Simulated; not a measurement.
# Simulated STM of Cu(110) with every second atom of each close-packed row removed

Aim: Tersoff-Hamann images and vacuum spectra of Cu(110) with every second atom of each close-packed row removed.

Program: an electronic-structure code. Level of theory: plane-wave DFT, LDA, built-in PAW, in the first sound run; inputs show where later runs differ. Results are calculated unless marked as measured.

**1. Set-up**

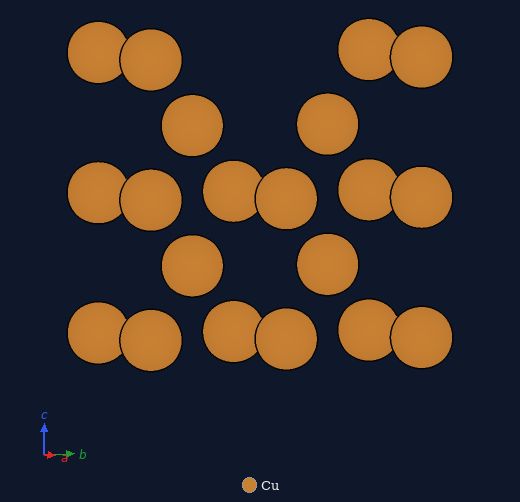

Start, viewed from the side, with the c axis up; copper orange. Some periodic images of atoms are drawn too.

The cell holds 9 atoms: 9 Cu. Cell: a = 3.610 Å, b = 5.105 Å, c = 22.105 Å, α = 90.0°, β = 90.0°, γ = 90.0°. Vacuum lies along c.

**2. Relaxing the slab**

The structure is relaxed first, because levels and dipoles at a surface follow the positions of the outer atoms.

Contents of input.yaml:

```yaml
crystal:
  lattice:
    - [3.61, 0.0, 0.0]
    - [0.0, 5.1053109602, 0.0]
    - [0.0, 0.0, 22.1053109602]
  atoms:
    - { symbol: Cu, position: [0.0, 0.0, 0.384522978] }
    - { symbol: Cu, position: [0.0, 0.5, 0.384522978] }
    - { symbol: Cu, position: [0.5, 0.25, 0.442261489] }
    - { symbol: Cu, position: [0.5, 0.75, 0.442261489] }
    - { symbol: Cu, position: [0.0, 0.0, 0.5] }
    - { symbol: Cu, position: [0.0, 0.5, 0.5] }
    - { symbol: Cu, position: [0.5, 0.25, 0.557738511] }
    - { symbol: Cu, position: [0.5, 0.75, 0.557738511] }
    - { symbol: Cu, position: [0.0, 0.0, 0.615477022] }
kpoints:
  mp_grid: { grid: [8, 6, 1] }
hamiltonian:
  xc: lda
scf:
  occupations: { method: fermi_dirac, width: 0.1 }
  convergence: { dr2_threshold: 1.0e-08 }
efield:
  axis: 3
  dipole_correction: true
  ramp_position: 0.97
  ramp_width: 0.06
relax:
  f_tol: 0.015
  max_steps: 90
  constraints: [{ sites: [0, 1, 2, 3] }]
output:
  write_potential: true
  write_density: true
  volumetric_format: npy
```

Run with:

```console
$ dft run input.yaml --threads 4 --pin off --max-ram 6144MiB --backend cpu --events-out ev --progress --plain --runs-dir out
```

Numbers of over 12 decimals in the logs are rounded to 6 here.

Output:

```text
Engine: dft, aarch64-unknown-linux-gnu
Pseudopotentials: kind: paw
Pseudopotential: Cu, paw, valence charge 19, recommended cutoff 420 eV (normal), Cu.paw
Functional definition: SPW92
  exchange = slater_x
  correlation = pw_c
Crystal: 9 atoms, lattice volume = 407.405 Å³
Basis set: ecut = 420 eV, 7957 PW (Γ)
Bands: 103, of which v1, the nominal top of the filled ones, is band 86 counted from 1 (85 counted from 0)
Symmetry: 4 space group operations
Space group: Pmm2 (ITA 25), of the structure as read, at distance tolerance 7.4e-5 Å
k-points: 20 of 48
Non-local potential: Cu, projectors of the file, l = 0: 3, l = 1: 2, l = 2: 3, l = 3: 1
PAW form: soft (Blöchl's): semilocal exchange-correlation on the pseudo side does not see the compensation charge
PAW frozen core: Cu, regenerated for the run's functional, and the local potential with it (the file was generated under x = pbe(κ = 0.804, μ = 0.219515), c = pbe(β = 0.066725))
PAW one-centre angular grid: Cu, 590 points (default); XC on 64 Gauss nodes
Initial density: superposition of atomic densities (neutral atoms: chi_scale 0, normalization atom), corrected by the library's trained network
Initial wavefunctions: pseudopotential atomic-orbital guess
Functional: x = slater, c = lda
SCF iter   1: F=—  HF=-58995.798004 eV  |F-HF|=—  |Δ(HF+E_count)|=         —  Δρ=1.16e-2  dr2=3.35e-1  ethr=1.77e-3  p=0.023 e·Å  D=1.02e-2 V/Å  ΔV_dip=-0.23 eV  dr2_dipole=4.45e-3  V_vac-E_F(+/−)=4.44/4.67 eV  ⟨swp⟩=8.3  Hψ=9102  notcnv=0  defer=63
efield: sawtooth ramp at fractional position 0.9700 (set: `efield.ramp_position`, or a place that a band, a saddle search or an elastic batch's reference lends), width 0.0600; the density the first Hamiltonian is built on has a dipole p = 0.023 e·Å; the dipole correction subtracts the counter field D = 1.02e-2 V/Å, which shifts the + side's vacuum level by -0.23 eV against the − side's; the planar-averaged density in the ramp window peaks in size at 7.9e-6 e/Å³
preconditioner: auto → LDOS  [metal: Δε(μ)=0.029 eV  Ē_g=7.365 eV  σ=0.100 eV  W_gap=0.07  n_scr=96 (ndim 8)  ℏωp=18.3 eV  f_vac=0.667  D(μ)=3.57/eV (n_scr^D=10)  β→1.0]
SCF iter   2: F=—  HF=-58996.258986 eV  |F-HF|=—  |Δ(HF+E_count)|=   4.61e-1  Δρ=3.00e-2  dr2=1.98e0  ethr=1.96e-4  p=0.019 e·Å  D=8.60e-3 V/Å  ΔV_dip=-0.19 eV  dr2_dipole=5.12e-5  V_vac-E_F(+/−)=4.73/4.92 eV  ⟨swp⟩=3.0  Hψ=5184  notcnv=0  defer=154  recentre
SCF iter   3: F=—  HF=-58995.740025 eV  |F-HF|=—  |Δ(HF+E_count)|=   5.19e-1  Δρ=3.41e-3  dr2=2.56e-2  ethr=1.96e-4  p=0.019 e·Å  D=8.46e-3 V/Å  ΔV_dip=-0.19 eV  dr2_dipole=2.45e-4  V_vac-E_F(+/−)=4.55/4.74 eV  ⟨swp⟩=2.6  Hψ=4167  notcnv=0  defer=158
SCF iter   4: F=—  HF=-58995.734536 eV  |F-HF|=—  |Δ(HF+E_count)|=   5.49e-3  Δρ=5.97e-4  dr2=1.39e-3  ethr=1.49e-5  p=0.018 e·Å  D=8.20e-3 V/Å  ΔV_dip=-0.18 eV  dr2_dipole=2.07e-5  V_vac-E_F(+/−)=4.56/4.74 eV  ⟨swp⟩=2.6  Hψ=3253  notcnv=0  defer=158
SCF iter   5: F=—  HF=-58995.734469 eV  |F-HF|=—  |Δ(HF+E_count)|=   6.68e-5  Δρ=4.37e-4  dr2=5.53e-4  ethr=8.10e-7  p=0.019 e·Å  D=8.24e-3 V/Å  ΔV_dip=-0.18 eV  dr2_dipole=1.77e-7  V_vac-E_F(+/−)=4.56/4.75 eV  ⟨swp⟩=2.4  Hψ=3596  notcnv=0  defer=158
SCF iter   6: F=—  HF=-58995.734425 eV  |F-HF|=—  |Δ(HF+E_count)|=   4.41e-5  Δρ=9.53e-5  dr2=4.02e-5  ethr=3.23e-7  p=0.019 e·Å  D=8.24e-3 V/Å  ΔV_dip=-0.18 eV  dr2_dipole=1.14e-6  V_vac-E_F(+/−)=4.56/4.75 eV  ⟨swp⟩=2.0  Hψ=2829  notcnv=0  defer=158
SCF iter   7: F=—  HF=-58995.734453 eV  |F-HF|=—  |Δ(HF+E_count)|=   2.75e-5  Δρ=8.95e-5  dr2=2.22e-5  ethr=2.35e-8  p=0.019 e·Å  D=8.39e-3 V/Å  ΔV_dip=-0.19 eV  dr2_dipole=7.14e-7  V_vac-E_F(+/−)=4.57/4.75 eV  ⟨swp⟩=3.0  Hψ=3857  notcnv=0  defer=158
SCF iter   8: F=—  HF=-58995.734466 eV  |F-HF|=—  |Δ(HF+E_count)|=   1.27e-5  Δρ=2.30e-5  dr2=2.10e-6  ethr=1.30e-8  p=0.019 e·Å  D=8.41e-3 V/Å  ΔV_dip=-0.19 eV  dr2_dipole=1.24e-7  V_vac-E_F(+/−)=4.57/4.75 eV  ⟨swp⟩=2.0  Hψ=2941  notcnv=0  defer=158
SCF iter   9: F=—  HF=-58995.734267 eV  |F-HF|=—  |Δ(HF+E_count)|=   1.99e-4  Δρ=1.40e-5  dr2=6.87e-7  ethr=1.23e-9  p=0.019 e·Å  D=8.45e-3 V/Å  ΔV_dip=-0.19 eV  dr2_dipole=3.41e-8  V_vac-E_F(+/−)=4.57/4.75 eV  ⟨swp⟩=2.0  Hψ=3049  notcnv=0  defer=157
SCF iter  10: F=—  HF=-58995.734267 eV  |F-HF|=—  |Δ(HF+E_count)|=   1.09e-7  Δρ=9.18e-6  dr2=2.15e-7  ethr=4.02e-10  p=0.019 e·Å  D=8.46e-3 V/Å  ΔV_dip=-0.19 eV  dr2_dipole=6.04e-10  V_vac-E_F(+/−)=4.57/4.75 eV  ⟨swp⟩=2.0  Hψ=3182  notcnv=0  defer=157
SCF iter  11: F=—  HF=-58995.734267 eV  |F-HF|=—  |Δ(HF+E_count)|=   2.21e-7  Δρ=2.69e-6  dr2=2.59e-8  ethr=1.26e-10  p=0.019 e·Å  D=8.46e-3 V/Å  ΔV_dip=-0.19 eV  dr2_dipole=3.75e-10  V_vac-E_F(+/−)=4.57/4.75 eV  ⟨swp⟩=2.0  Hψ=2772  notcnv=0  defer=157
SCF iter  12: F=—  HF=-58995.734267 eV  |F-HF|=—  |Δ(HF+E_count)|=   2.21e-7  Δρ=3.30e-6  dr2=2.56e-8  ethr=5.85e-12  p=0.019 e·Å  D=8.47e-3 V/Å  ΔV_dip=-0.19 eV  dr2_dipole=1.51e-11  V_vac-E_F(+/−)=4.57/4.75 eV  ⟨swp⟩=9.1  Hψ=13398  notcnv=0
SCF iter  13: F=-58995.734267 eV  HF=-58995.734267 eV  |F-HF|=9.23e-9  |Δ(HF+E_count)|=   1.23e-8  Δρ=5.13e-7  dr2=6.63e-10  ethr=5.85e-12  p=0.019 e·Å  D=8.47e-3 V/Å  ΔV_dip=-0.19 eV  dr2_dipole=1.48e-12  V_vac-E_F(+/−)=4.57/4.75 eV  ⟨swp⟩=7.0  Hψ=13004  notcnv=0
SCF 1 converged in 13 iterations: F = -58995.734267 eV  dr2 = 6.63e-10
  greatest PAW one-centre occupation: 1.000 electrons in one spin orbital (limit 2), on the Cu atom at site 8 (counted from 0), in its partial waves of l = 0
relax step   1: F+E_penalty+E_count = -58995.73426699 eV  Δ(F+E_penalty+E_count) = +0.000e0 eV  max|allowed force component| = 1.328e0 eV/Å  Δτ_max = 0.0000 Å  (13 SCF iters, accepted)
Initial density: handed on by an earlier stage of this run
Initial wavefunctions: those handed on with the density
iter 1 solved again at ethr=2.20e-4 eV; its pass at ethr=3.10e-3 eV (dr2=3.76e-1 eV) is discarded
SCF iter   1: F=—  HF=-58996.030735 eV  |F-HF|=—  |Δ(HF+E_count)|=         —  Δρ=1.18e-2  dr2=3.98e-1  ethr=2.20e-4  p=0.019 e·Å  D=8.47e-3 V/Å  ΔV_dip=-0.19 eV  dr2_dipole=9.61e-3  V_vac-E_F(+/−)=4.55/4.74 eV  ⟨swp⟩=1.4  Hψ=7788  notcnv=0  defer=130
efield: sawtooth ramp at fractional position 0.9700 (set: `efield.ramp_position`, or a place that a band, a saddle search or an elastic batch's reference lends), width 0.0600; the density the first Hamiltonian is built on has a dipole p = 0.019 e·Å; the dipole correction subtracts the counter field D = 8.47e-3 V/Å, which shifts the + side's vacuum level by -0.19 eV against the − side's; the planar-averaged density in the ramp window peaks in size at 1.2e-5 e/Å³
[...]
SCF iter  14: F=-58996.034734 eV  HF=-58996.034734 eV  |F-HF|=2.74e-9  |Δ(HF+E_count)|=   2.97e-8  Δρ=4.45e-7  dr2=6.84e-10  ethr=5.85e-12  p=0.007 e·Å  D=3.25e-3 V/Å  ΔV_dip=-0.07 eV  dr2_dipole=2.06e-11  V_vac-E_F(+/−)=4.71/4.78 eV  ⟨swp⟩=8.9  Hψ=12942  notcnv=0
SCF 3 converged in 14 iterations: F = -58996.034734 eV  dr2 = 6.84e-10
relax step   3: F+E_penalty+E_count = -58996.03473408 eV  Δ(F+E_penalty+E_count) = -8.900e-2 eV  max|allowed force component| = 2.816e-1 eV/Å  Δτ_max = 0.1950 Å  (14 SCF iters, accepted)
[...]
relax step   4: F+E_penalty+E_count = -58996.03861423 eV  Δ(F+E_penalty+E_count) = -3.880e-3 eV  max|allowed force component| = 6.139e-2 eV/Å  Δτ_max = 0.0366 Å  (10 SCF iters, accepted)
SCF iter   1: F=—  HF=-58996.039350 eV  |F-HF|=—  |Δ(HF+E_count)|=         —  Δρ=4.35e-4  dr2=3.51e-4  ethr=2.10e-6  p=0.004 e·Å  D=1.97e-3 V/Å  ΔV_dip=-0.04 eV  dr2_dipole=2.09e-5  V_vac-E_F(+/−)=4.73/4.77 eV  ⟨swp⟩=2.8  Hψ=4074  notcnv=0  defer=154
efield: sawtooth ramp at fractional position 0.9700 (set: `efield.ramp_position`, or a place that a band, a saddle search or an elastic batch's reference lends), width 0.0600; the density the first Hamiltonian is built on has a dipole p = 0.004 e·Å; the dipole correction subtracts the counter field D = 1.97e-3 V/Å, which shifts the + side's vacuum level by -0.04 eV against the − side's; the planar-averaged density in the ramp window peaks in size at 1.0e-5 e/Å³
preconditioner: auto → LDOS  [metal: Δε(μ)=0.013 eV  Ē_g=7.761 eV  σ=0.100 eV  W_gap=0.03  n_scr=96 (ndim 8)  ℏωp=18.3 eV  f_vac=0.679  D(μ)=4.24/eV (n_scr^D=18)  β→1.0]
SCF iter   2: F=—  HF=-58996.039229 eV  |F-HF|=—  |Δ(HF+E_count)|=   1.21e-4  Δρ=3.12e-4  dr2=2.51e-4  ethr=2.05e-7  p=0.005 e·Å  D=2.24e-3 V/Å  ΔV_dip=-0.05 eV  dr2_dipole=3.17e-6  V_vac-E_F(+/−)=4.73/4.78 eV  ⟨swp⟩=2.0  Hψ=4036  notcnv=0  defer=154
SCF iter   3: F=—  HF=-58996.039232 eV  |F-HF|=—  |Δ(HF+E_count)|=   2.76e-6  Δρ=3.31e-4  dr2=2.66e-4  ethr=1.47e-7  p=0.005 e·Å  D=2.27e-3 V/Å  ΔV_dip=-0.05 eV  dr2_dipole=2.16e-6  V_vac-E_F(+/−)=4.72/4.77 eV  ⟨swp⟩=2.0  Hψ=3561  notcnv=0  defer=154
SCF iter   4: F=—  HF=-58996.039182 eV  |F-HF|=—  |Δ(HF+E_count)|=   4.98e-5  Δρ=1.17e-4  dr2=3.55e-5  ethr=1.47e-7  p=0.005 e·Å  D=2.26e-3 V/Å  ΔV_dip=-0.05 eV  dr2_dipole=4.15e-7  V_vac-E_F(+/−)=4.72/4.77 eV  ⟨swp⟩=2.0  Hψ=2569  notcnv=0  defer=154
SCF iter   5: F=—  HF=-58996.039171 eV  |F-HF|=—  |Δ(HF+E_count)|=   1.11e-5  Δρ=5.03e-5  dr2=6.14e-6  ethr=2.08e-8  p=0.005 e·Å  D=2.27e-3 V/Å  ΔV_dip=-0.05 eV  dr2_dipole=1.35e-7  V_vac-E_F(+/−)=4.72/4.77 eV  ⟨swp⟩=2.0  Hψ=2895  notcnv=0  defer=154
SCF iter   6: F=—  HF=-58996.038989 eV  |F-HF|=—  |Δ(HF+E_count)|=   1.82e-4  Δρ=1.03e-5  dr2=3.97e-7  ethr=3.59e-9  p=0.005 e·Å  D=2.27e-3 V/Å  ΔV_dip=-0.05 eV  dr2_dipole=4.80e-8  V_vac-E_F(+/−)=4.72/4.77 eV  ⟨swp⟩=2.0  Hψ=2902  notcnv=0  defer=154
SCF iter   7: F=—  HF=-58996.038989 eV  |F-HF|=—  |Δ(HF+E_count)|=   2.86e-7  Δρ=3.73e-6  dr2=3.76e-8  ethr=2.32e-10  p=0.005 e·Å  D=2.27e-3 V/Å  ΔV_dip=-0.05 eV  dr2_dipole=2.95e-9  V_vac-E_F(+/−)=4.72/4.77 eV  ⟨swp⟩=2.0  Hψ=3139  notcnv=0  defer=154
SCF iter   8: F=—  HF=-58996.038989 eV  |F-HF|=—  |Δ(HF+E_count)|=   1.19e-7  Δρ=1.95e-6  dr2=1.24e-8  ethr=5.85e-12  p=0.005 e·Å  D=2.27e-3 V/Å  ΔV_dip=-0.05 eV  dr2_dipole=2.96e-10  V_vac-E_F(+/−)=4.72/4.77 eV  ⟨swp⟩=9.3  Hψ=13871  notcnv=0
SCF iter   9: F=-58996.038989 eV  HF=-58996.038989 eV  |F-HF|=6.95e-9  |Δ(HF+E_count)|=   2.86e-8  Δρ=3.42e-7  dr2=6.60e-10  ethr=5.85e-12  p=0.005 e·Å  D=2.27e-3 V/Å  ΔV_dip=-0.05 eV  dr2_dipole=1.35e-11  V_vac-E_F(+/−)=4.72/4.77 eV  ⟨swp⟩=8.1  Hψ=12516  notcnv=0
SCF 5 converged in 9 iterations: F = -58996.038989 eV  dr2 = 6.60e-10
relax step   5: F+E_penalty+E_count = -58996.03898940 eV  Δ(F+E_penalty+E_count) = -3.752e-4 eV  max|allowed force component| = 2.125e-3 eV/Å  Δτ_max = 0.0063 Å  (9 SCF iters, accepted)
NSCF: frozen V_eff on 20 k-points
the band table was solved once a step of the walk had ended and its energy, with any forces and stress, was formed, with the checks that follow a solve (10807 applications of the Hamiltonian). They found nothing against the state; the energy, forces and stress were not computed again (output.eigenvalues in the input reference)
WARN: The output density's exchange-correlation potential varies sharply where the density is thin. Do not read a vacuum level from v_tot or v_xc, or from such a field of the output density. On a cell that repeats whose density bears no net charge and no dipole along the vacuum's axis use v_es (v_loc + v_h of the components); under efield.dipole_correction with no amplitude use v_es + v_field, which holds any externa [...]
SCF converged after 9 iterations
Free energy (F): -58996.038989 eV
Harris-Foulkes:  -58996.038989 eV  (|F-HF|=6.95e-9)
Internal energy: -58995.908880 eV  (E = F + TS)
E sigma→0 (E₀):  -58995.973935 eV
Entropy (-TS):   -0.130110 eV (-14.457 meV/atom)
Fermi energy:    0.784554 eV
Dipole field:    D = 0.002277 V/Å  (p = 0.005127 e·Å, saw-weighted, corrected)
Work function:   Φ+ = 4.7244 eV   Φ− = 4.7747 eV
Levels:          The Fermi level and band energies are counted from a zero that moves with the ramp; work functions are not
--- Per-component energies (eV) ---
  E_band       = -5898.471276
  E_kinetic    = 2703.513570
  E_local      = -335818.475240  (includes V_loc(G=0)·N_el)
  E_nonlocal   = 3566.541684
  E_hartree    = 164389.761195
  E_xc         = -793.625208
  E_vxc        = -1029.177564  (∫ρ·V_xc dr)
  E_paw        = -14356.634603  (= ΣΔE_a)
  E_vpaw       = -4100.539994  (= ΣTr[D̂ρ^β])
  E_aug_tail   = 0.001865  (compensation charges beyond the density's cutoff)
  E_efield     = 0.000006  (sawtooth field / dipole correction)
  E_vefield    = 0.146313  (∫n·V_field dr)
  E_ewald      = 121308.960911
  E_core_change = 4.046941  (= ΣΔE_core)
  E_smearing   = -0.130110  (= −TS)
  E_closure    = -0.000000  (closes the sum)
  Σ components = -58996.038989   (vs F -58996.038989, Δ=0.00e0)
--- Forces (eV/Å), atoms counted from 1 ---
  atom   1  Cu     0.00000000     0.00000000     0.64461008
  atom   2  Cu     0.00000000     0.00000000     0.87929566
  atom   3  Cu     0.00000000     0.16839939    -0.76366899
  atom   4  Cu     0.00000000    -0.16839939    -0.76366899
  atom   5  Cu     0.00000000     0.00000000     0.00005102
  atom   6  Cu     0.00000000     0.00000000    -0.00019811
  atom   7  Cu     0.00000000    -0.00147080     0.00212525
  atom   8  Cu     0.00000000     0.00147080     0.00212525
  atom   9  Cu     0.00000000     0.00000000    -0.00097441
  max |Σ_I F_I| component: 3.03e-4 eV/Å
--- Band table (eV; the first three rows and the last of 20) ---
  k-point 0: bands = [... 82 lower, -0.4548, -0.1278, 0.7715, 0.7855, 1.8443, 2.0603, 2.1677, 3.4974, ... 13 higher]
  k-point 1: bands = [... 82 lower, -0.4834, -0.3097, -0.0708, 0.4595, 2.1136, 2.4951, 2.8182, 3.8218, ... 13 higher]
  k-point 2: bands = [... 82 lower, -0.6903, -0.6677, -0.5006, 0.2885, 1.6703, 2.7364, 4.3329, 4.6805, ... 13 higher]
  k-point 19: bands = [... 82 lower, -0.3089, -0.2349, -0.2027, 0.8604, 1.1111, 1.3739, 1.7511, 3.2778, ... 13 higher]
--- Relaxed structure (5 steps of the walk, 5 accepted, 0 SCFs on fresh bases) ---
  F+E_penalty+E_count = -58996.03898940 eV   max|allowed force component| = 2.125e-3 eV/Å
  atoms:
    - { symbol: Cu, position: [0.0, 0.0, 0.384522978] }
    - { symbol: Cu, position: [0.0, 0.5, 0.384522978] }
    - { symbol: Cu, position: [0.5, 0.25, 0.442261] }
    - { symbol: Cu, position: [0.5, 0.75, 0.442261] }
    - { symbol: Cu, position: [0.0, 0.0, 0.493673] }
    - { symbol: Cu, position: [0.0, 0.5, 0.499532] }
    - { symbol: Cu, position: [0.5, 0.247986, 0.551203] }
    - { symbol: Cu, position: [0.5, 0.752014, 0.551203] }
    - { symbol: Cu, position: [0.0, 0.0, 0.597854] }
```

Elapsed: 2.3 min, on 4 threads of Arm Neoverse V1, shared host; peak memory 1.3 GiB.

The steps of the relaxation:

```
step  energy less that of the first step (eV)  largest force component (eV/Å)
   1                                   0.0000                          1.3279
   2                                  -0.2115                          0.7913
   3                                  -0.3005                          0.2816
   4                                  -0.3043                          0.0614
   5                                  -0.3047                          0.0021
```

Forces are held to the 4 operations that the run works with; a distortion that breaks them can't arise in this run.

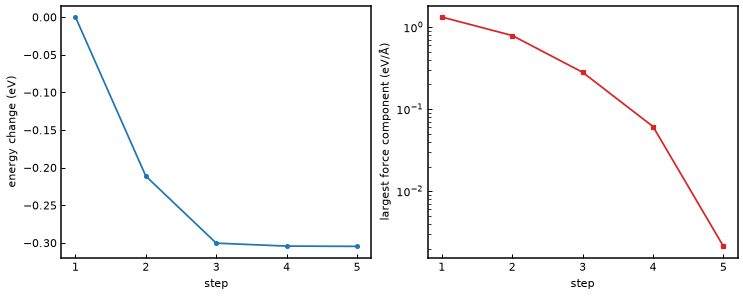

Energy and largest force along the relaxation.

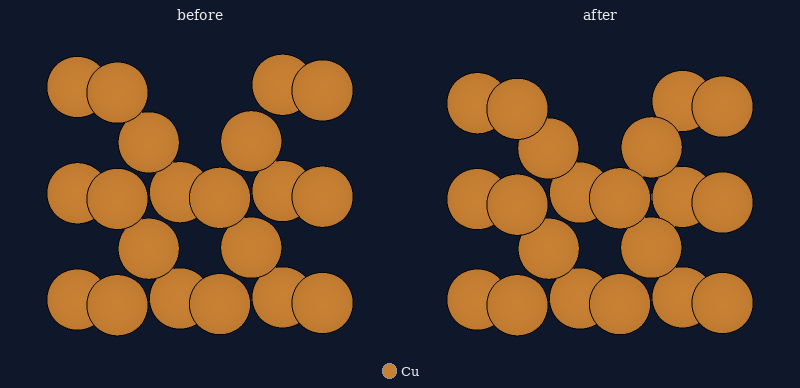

The structure before and after the relaxation, drawn at the same scale.

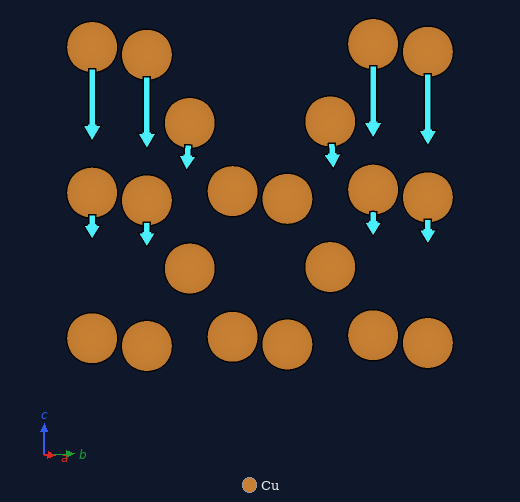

Displacements in the relaxation, exaggerated; the longest in the cell stands for 0.39 Å. Some periodic images of atoms are drawn too.

The atoms that moved most (Å):

```
atom     dx      dy      dz  length
 Cu9  0.000   0.000  -0.390   0.390
 Cu8  0.000   0.010  -0.144   0.145
 Cu7  0.000  -0.010  -0.144   0.145
 Cu5  0.000   0.000  -0.140   0.140
 Cu6  0.000   0.000  -0.010   0.010
```

Final coordinates:

```cif
data_structure
_symmetry_space_group_name_H-M 'P 1'
_symmetry_Int_Tables_number 1
_cell_length_a 3.6100
_cell_length_b 5.1053
_cell_length_c 22.1053
_cell_angle_alpha 90.000
_cell_angle_beta 90.000
_cell_angle_gamma 90.000
_cell_volume 407.40
loop_
_atom_site_label
_atom_site_type_symbol
_atom_site_fract_x
_atom_site_fract_y
_atom_site_fract_z
_atom_site_occupancy
Cu1 Cu 0.00000 0.00000 0.38452 1
Cu2 Cu 0.00000 0.50000 0.38452 1
Cu3 Cu 0.50000 0.25000 0.44226 1
Cu4 Cu 0.50000 0.75000 0.44226 1
Cu5 Cu 0.00000 0.00000 0.49367 1
Cu6 Cu 0.00000 0.50000 0.49953 1
Cu7 Cu 0.50000 0.24799 0.55120 1
Cu8 Cu 0.50000 0.75201 0.55120 1
Cu9 Cu 0.00000 0.00000 0.59785 1
```

This step gave:

```
energy at zero smearing        : -58995.9739 eV
work function, upper face      : 4.724 eV
work function, lower face      : 4.775 eV
dipole along the normal        : 0.005127 e·Å
step between the vacuum levels : -0.05034 eV
```

The relaxation took 5 steps and lowered the energy by 0.30 eV; the largest force on the free atoms ends at 0.0021 eV/Å.

The work function of the upper face is 4.72 eV.

[end of part 1 of 3]

[Logs are printed without paths, hosts, clocks, repeated set-up lines and the standing remarks that a program may print on its own settings, such as how far it seeks lower states.]

[Hosts, paths, dates, database ids (printed as entryN), source tags and the programs' standing remarks are cut or masked in the printed files.]
